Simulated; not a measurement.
# CH6AlFO: geometry relaxation (part 2 of 2)

CH6AlFO; RKS PBE0-D4/def2-TZVP. The geometry is a transition state displaced along its imaginary mode. The reaction was set up to form Al1–O6 and H2–H5 and to break Al1–H2 and H5–O6 (atoms counted from 1 in the order of the input); sticks are drawn by distance alone.

Geometry of the input (Å):
```
Al -0.4373  -0.1316  -0.2449
H  -0.4375  1.6811  -0.7363
C  0.3779  -0.4199  1.4950
F  -1.9459  -0.6412  -0.5861
H  -0.0205  1.3842  -1.2138
O  0.5816  -0.0313  -1.6979
H  1.3340  0.0940  1.6069
H  -0.2526  -0.1501  2.3403
H  0.5791  -1.4977  1.5801
H  0.2212  -0.2874  -2.5433
```

## Trajectory as extended XYZ, continued
```
10
Properties=species:S:1:pos:R:3:forces:R:3 step=7 energy=-12492.58693
Al   -0.2909   -0.4019   -0.3999   -0.1566  -0.1349   0.2119
H    -0.6821    2.0031   -0.3673    0.0631  -0.0530  -0.0726
C     0.4102   -0.4658    1.3983    0.0818   0.1532  -0.0674
F    -1.9347   -0.4792   -0.5931   -0.0183   0.0267  -0.0774
H    -0.1775    1.8821   -0.9165   -0.0434   0.0561   0.0728
O     0.6923   -0.5174   -1.7693   -0.0796   0.0163  -0.4256
H     1.3469    0.0895    1.4886    0.0056   0.0133   0.0186
H    -0.3109   -0.0457    2.1027   -0.0060   0.0207   0.0308
H     0.6152   -1.4888    1.7162   -0.0036  -0.1118  -0.0109
H     0.3314   -0.5759   -2.6597    0.1570   0.0135   0.3198
10
Properties=species:S:1:pos:R:3:forces:R:3 step=8 energy=-12492.58941
Al   -0.3448   -0.4222   -0.3931    0.0041  -0.0523   0.0109
H    -0.6382    1.9152   -0.3107   -0.1122   0.0765   0.1048
C     0.3996   -0.4525    1.3823    0.0090   0.0205   0.0934
F    -1.9761   -0.5038   -0.6592   -0.0425   0.0125   0.0165
H    -0.1718    1.9048   -0.8963    0.0810  -0.0463  -0.0719
O     0.6856   -0.5026   -1.7300    0.0057  -0.0250  -0.2765
H     1.3447    0.0965    1.4013    0.0091  -0.0032   0.0186
H    -0.2753   -0.0006    2.1125   -0.0048   0.0131   0.0275
H     0.6108   -1.4702    1.7244   -0.0159   0.0070  -0.0424
H     0.3654   -0.5645   -2.6310    0.0664  -0.0028   0.1191
10
Properties=species:S:1:pos:R:3:forces:R:3 step=9 energy=-12492.59511
Al   -0.3249   -0.4199   -0.4039   -0.0338  -0.0341  -0.0331
H    -0.6824    1.9852   -0.2987    0.0747  -0.0342  -0.1019
C     0.4064   -0.4489    1.3805    0.0132   0.0198   0.0399
F    -1.9616   -0.4884   -0.6597    0.0379   0.0031   0.0147
H    -0.1821    1.8982   -0.8586   -0.0661   0.0375   0.0889
O     0.6957   -0.5246   -1.7531   -0.0305   0.0089   0.0066
H     1.3558    0.0918    1.4230   -0.0061  -0.0115   0.0002
H    -0.2772   -0.0014    2.1061   -0.0002   0.0019  -0.0008
H     0.6034   -1.4734    1.7099   -0.0018   0.0009  -0.0107
H     0.3669   -0.6184   -2.6456    0.0128   0.0077  -0.0039
10
Properties=species:S:1:pos:R:3:forces:R:3 step=11 energy=-12492.59657
Al   -0.3238   -0.4302   -0.4001    0.0107   0.0029   0.0032
H    -0.6938    1.9794   -0.3303   -0.0023  -0.0022  -0.0144
C     0.4074   -0.4533    1.3861    0.0064   0.0111   0.0027
F    -1.9601   -0.4977   -0.6456   -0.0102  -0.0007  -0.0017
H    -0.1671    1.9180   -0.8641    0.0005   0.0001   0.0156
O     0.6921   -0.5226   -1.7527   -0.0255  -0.0020  -0.0320
H     1.3591    0.0824    1.4287   -0.0004  -0.0034  -0.0001
H    -0.2764   -0.0014    2.1087    0.0016  -0.0009  -0.0028
H     0.5992   -1.4782    1.7168   -0.0017  -0.0065   0.0019
H     0.3631   -0.5964   -2.6476    0.0209   0.0015   0.0276
10
Properties=species:S:1:pos:R:3:forces:R:3 step=12 energy=-12492.59695
Al   -0.3205   -0.4344   -0.4013    0.0188   0.0253   0.0233
H    -0.7408    1.9730   -0.3615    0.1504  -0.0111  -0.1295
C     0.4125   -0.4531    1.3860   -0.0035  -0.0338  -0.0161
F    -1.9581   -0.4967   -0.6405   -0.0103  -0.0027  -0.0040
H    -0.1459    1.9338   -0.8294   -0.1542   0.0051   0.1295
O     0.6925   -0.5284   -1.7552    0.0017   0.0004   0.0224
H     1.3749    0.0630    1.4265   -0.0076  -0.0014  -0.0017
H    -0.2650    0.0165    2.1037    0.0120  -0.0040  -0.0074
H     0.5824   -1.4810    1.7230   -0.0042   0.0263   0.0026
H     0.3680   -0.5928   -2.6513   -0.0032  -0.0041  -0.0192
10
Properties=species:S:1:pos:R:3:forces:R:3 step=14 energy=-12492.59808 accepted=F
Al   -0.3212   -0.4342   -0.3996    0.0051   0.0278  -0.0089
H    -0.7810    1.9601   -0.4102   -0.1020   0.0049   0.0547
C     0.4161   -0.4551    1.3843    0.0013  -0.0045  -0.0048
F    -1.9595   -0.4933   -0.6393    0.0035  -0.0028   0.0010
H    -0.1302    1.9401   -0.7801    0.0934  -0.0055  -0.0525
O     0.6932   -0.5215   -1.7525    0.0018  -0.0164   0.0079
H     1.3891    0.0416    1.4159   -0.0058  -0.0003  -0.0012
H    -0.2475    0.0349    2.1009    0.0032   0.0038  -0.0032
H     0.5662   -1.4815    1.7311    0.0020  -0.0104   0.0072
H     0.3745   -0.5912   -2.6505   -0.0024   0.0034  -0.0003
10
Properties=species:S:1:pos:R:3:forces:R:3 step=15 energy=-12492.59835
Al   -0.3198   -0.4311   -0.4002    0.0007   0.0060  -0.0041
H    -0.7797    1.9629   -0.3983    0.0000  -0.0030  -0.0051
C     0.4162   -0.4560    1.3842    0.0013   0.0013  -0.0002
F    -1.9579   -0.4877   -0.6420    0.0016   0.0004   0.0013
H    -0.1379    1.9380   -0.7899   -0.0030   0.0001   0.0053
O     0.6956   -0.5284   -1.7518   -0.0010  -0.0023   0.0046
H     1.3882    0.0425    1.4161    0.0002  -0.0022   0.0007
H    -0.2476    0.0338    2.1008    0.0014   0.0005  -0.0013
H     0.5676   -1.4825    1.7310   -0.0012  -0.0011  -0.0003
H     0.3753   -0.5916   -2.6498    0.0000   0.0002  -0.0009
10
Properties=species:S:1:pos:R:3:forces:R:3 step=16 energy=-12492.59850
Al   -0.3167   -0.4284   -0.4008   -0.0017   0.0192  -0.0159
H    -0.8194    1.9465   -0.4284    0.1079   0.0015  -0.0534
C     0.4211   -0.4562    1.3822    0.0066   0.0058   0.0123
F    -1.9554   -0.4733   -0.6428    0.0025  -0.0059   0.0034
H    -0.1363    1.9498   -0.7514   -0.1102  -0.0016   0.0538
O     0.6997   -0.5317   -1.7506    0.0033  -0.0103  -0.0015
H     1.4046    0.0204    1.4101   -0.0132  -0.0076  -0.0012
H    -0.2309    0.0527    2.0965    0.0057  -0.0019  -0.0048
H     0.5493   -1.4837    1.7351    0.0016  -0.0030   0.0042
H     0.3839   -0.5962   -2.6500   -0.0025   0.0037   0.0031
10
Properties=species:S:1:pos:R:3:forces:R:3 step=18 energy=-12492.59885
Al   -0.3132   -0.4257   -0.4027    0.0073  -0.0022   0.0025
H    -0.8281    1.9404   -0.4354   -0.0023   0.0014  -0.0013
C     0.4223   -0.4557    1.3819    0.0040   0.0017  -0.0007
F    -1.9516   -0.4742   -0.6449   -0.0046   0.0002  -0.0006
H    -0.1398    1.9521   -0.7382    0.0004  -0.0001   0.0006
O     0.7033   -0.5338   -1.7524   -0.0063  -0.0012   0.0003
H     1.4106    0.0099    1.4087    0.0007  -0.0010   0.0003
H    -0.2241    0.0638    2.0934   -0.0011   0.0005   0.0002
H     0.5388   -1.4830    1.7397   -0.0022  -0.0008  -0.0003
H     0.3817   -0.5939   -2.6501    0.0041   0.0015  -0.0011
10
Properties=species:S:1:pos:R:3:forces:R:3 step=19 energy=-12492.59887
Al   -0.3088   -0.4258   -0.4034    0.0094   0.0030   0.0083
H    -0.8505    1.9366   -0.4551    0.0497  -0.0020  -0.0183
C     0.4257   -0.4565    1.3817    0.0065  -0.0029   0.0007
F    -1.9473   -0.4694   -0.6459   -0.0080  -0.0035  -0.0023
H    -0.1438    1.9567   -0.7159   -0.0478   0.0036   0.0171
O     0.7078   -0.5363   -1.7531   -0.0129  -0.0009   0.0005
H     1.4221   -0.0079    1.4066   -0.0051  -0.0031   0.0005
H    -0.2125    0.0783    2.0894    0.0022  -0.0024  -0.0032
H     0.5240   -1.4838    1.7459   -0.0024   0.0074  -0.0017
H     0.3831   -0.5919   -2.6501    0.0084   0.0008  -0.0016
10
Properties=species:S:1:pos:R:3:forces:R:3 step=21 energy=-12492.59895
Al   -0.3091   -0.4257   -0.4029    0.0073  -0.0025  -0.0006
H    -0.8495    1.9362   -0.4546   -0.0041   0.0003   0.0008
C     0.4261   -0.4570    1.3818    0.0011   0.0007  -0.0004
F    -1.9478   -0.4704   -0.6451   -0.0029  -0.0003  -0.0001
H    -0.1459    1.9627   -0.7186    0.0041  -0.0005  -0.0008
O     0.7072   -0.5374   -1.7525   -0.0092   0.0014   0.0021
H     1.4225   -0.0091    1.4071   -0.0009  -0.0009  -0.0002
H    -0.2120    0.0776    2.0896    0.0008   0.0005   0.0001
H     0.5234   -1.4843    1.7456   -0.0012   0.0008  -0.0004
H     0.3849   -0.5926   -2.6504    0.0050   0.0004  -0.0004
10
Properties=species:S:1:pos:R:3:forces:R:3 step=22 energy=-12492.59898
Al   -0.3090   -0.4265   -0.4029   -0.0013   0.0006   0.0017
H    -0.8521    1.9350   -0.4567   -0.0002   0.0001  -0.0003
C     0.4266   -0.4568    1.3816   -0.0006  -0.0005  -0.0024
F    -1.9480   -0.4729   -0.6432   -0.0001  -0.0003  -0.0010
H    -0.1467    1.9619   -0.7161   -0.0002   0.0001   0.0003
O     0.7066   -0.5362   -1.7526    0.0015   0.0013   0.0031
H     1.4254   -0.0143    1.4058    0.0007  -0.0008   0.0002
H    -0.2087    0.0829    2.0880    0.0004   0.0011   0.0003
H     0.5178   -1.4838    1.7478    0.0006  -0.0007   0.0018
H     0.3880   -0.5893   -2.6517   -0.0009  -0.0008  -0.0036
10
Properties=species:S:1:pos:R:3:forces:R:3 step=23 energy=-12492.59900
Al   -0.3080   -0.4266   -0.4033   -0.0036  -0.0018   0.0032
H    -0.8591    1.9328   -0.4610    0.0084   0.0002  -0.0030
C     0.4278   -0.4570    1.3812    0.0001  -0.0014   0.0009
F    -1.9472   -0.4741   -0.6432    0.0013   0.0005  -0.0010
H    -0.1496    1.9639   -0.7093   -0.0085  -0.0002   0.0029
O     0.7077   -0.5360   -1.7526    0.0043   0.0024   0.0000
H     1.4306   -0.0236    1.4037   -0.0009  -0.0007  -0.0002
H    -0.2026    0.0914    2.0854    0.0019  -0.0004  -0.0006
H     0.5095   -1.4833    1.7517   -0.0008   0.0027  -0.0005
H     0.3908   -0.5874   -2.6525   -0.0021  -0.0012  -0.0017
10
Properties=species:S:1:pos:R:3:forces:R:3 step=25 energy=-12492.59902
Al   -0.3065   -0.4269   -0.4038   -0.0035  -0.0026   0.0005
H    -0.8699    1.9297   -0.4670    0.0106   0.0003  -0.0028
C     0.4295   -0.4574    1.3805    0.0026   0.0000   0.0075
F    -1.9455   -0.4776   -0.6448    0.0025   0.0009   0.0001
H    -0.1551    1.9674   -0.6989   -0.0109  -0.0007   0.0029
O     0.7103   -0.5331   -1.7526    0.0030   0.0010  -0.0035
H     1.4393   -0.0399    1.3994   -0.0060  -0.0028   0.0002
H    -0.1913    0.1060    2.0818    0.0043  -0.0038  -0.0049
H     0.4946   -1.4824    1.7584   -0.0012   0.0077  -0.0032
H     0.3947   -0.5857   -2.6529   -0.0015   0.0000   0.0032
10
Properties=species:S:1:pos:R:3:forces:R:3 step=26 energy=-12492.59903
Al   -0.3062   -0.4270   -0.4039   -0.0016  -0.0011  -0.0002
H    -0.8699    1.9296   -0.4653    0.0055   0.0000  -0.0013
C     0.4295   -0.4573    1.3805    0.0025   0.0002   0.0056
F    -1.9451   -0.4780   -0.6456    0.0016   0.0001   0.0004
H    -0.1561    1.9670   -0.6997   -0.0055  -0.0002   0.0012
O     0.7108   -0.5322   -1.7527    0.0012   0.0002  -0.0021
H     1.4399   -0.0413    1.3991   -0.0050  -0.0023   0.0001
H    -0.1905    0.1073    2.0814    0.0030  -0.0027  -0.0037
H     0.4931   -1.4821    1.7589   -0.0010   0.0053  -0.0020
H     0.3945   -0.5860   -2.6527   -0.0007   0.0005   0.0021
10
Properties=species:S:1:pos:R:3:forces:R:3 step=28 energy=-12492.59904
Al   -0.3039   -0.4280   -0.4043    0.0011   0.0018  -0.0019
H    -0.8742    1.9290   -0.4596   -0.0060  -0.0014   0.0021
C     0.4307   -0.4576    1.3805    0.0017   0.0001  -0.0008
F    -1.9423   -0.4846   -0.6470   -0.0008  -0.0014   0.0007
H    -0.1640    1.9658   -0.7035    0.0071   0.0016  -0.0027
O     0.7140   -0.5267   -1.7533   -0.0016  -0.0004   0.0031
H     1.4472   -0.0570    1.3969   -0.0017  -0.0007   0.0007
H    -0.1810    0.1212    2.0769   -0.0001   0.0004   0.0003
H     0.4775   -1.4805    1.7659    0.0002  -0.0004   0.0009
H     0.3959   -0.5815   -2.6526    0.0002   0.0006  -0.0025
10
Properties=species:S:1:pos:R:3:forces:R:3 step=29 energy=-12492.59905
Al   -0.3039   -0.4281   -0.4042    0.0011   0.0009  -0.0016
H    -0.8738    1.9283   -0.4597   -0.0043  -0.0004   0.0016
C     0.4307   -0.4577    1.3807    0.0013  -0.0001  -0.0005
F    -1.9423   -0.4861   -0.6465   -0.0005  -0.0006   0.0005
H    -0.1639    1.9660   -0.7046    0.0045   0.0003  -0.0017
O     0.7138   -0.5259   -1.7533   -0.0010  -0.0002   0.0023
H     1.4476   -0.0583    1.3970   -0.0014  -0.0004   0.0005
H    -0.1804    0.1222    2.0767    0.0000   0.0002   0.0003
H     0.4763   -1.4804    1.7666    0.0000   0.0000   0.0006
H     0.3959   -0.5801   -2.6526    0.0001   0.0002  -0.0021
```

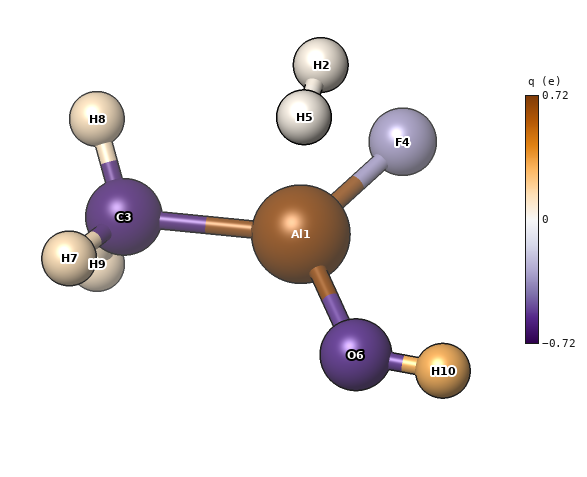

Mulliken charges, as the colour of each atom (ball-and-stick view, seen at a tilt; atoms are numbered from 1 in the order of the input). By element: Al +0.69, H +0.04 to +0.32, C −0.63, F −0.36 and O −0.55 e.

## Summary

| quantity | value |
| --- | --- |
| outcome | converged |
| total energy | −12492.5991 eV |
| mean-field energy | −12492.4742 eV |
| dispersion energy | −0.1249 eV |
| SCF solution under orbital rotations | stable |
| largest force (length of the vector) at the end | 0.005 eV/Å |
| dipole moment | 0.95 D |
| wall time | 54 s (CPU time 3.3 min) |
| peak memory | 0.36 GiB |
